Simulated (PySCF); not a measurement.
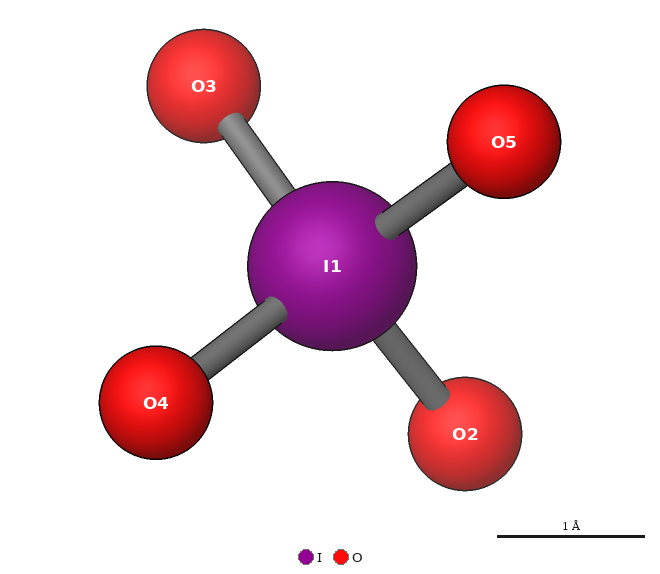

The view is orthographic, and the bar gives the scale. State: charge −1, singlet. The computed structure is the end point of a PBE0/def2-SVPD with core potentials optimisation.

Give an XYZ file in the frame of the picture: x to the right, y up, z towards the viewer, origin at the mean of the atomic positions.

```xyz
5
IO4
I    0.00   0.00   0.00
O    0.91  -1.15  -1.08
O   -0.88   1.23  -1.02
O   -1.20  -0.93   1.00
O    1.17   0.85   1.10
```

Timing: the calculation behind this (5 atoms in its input) needed 17 s of wall time on 4 threads (processor not recorded).
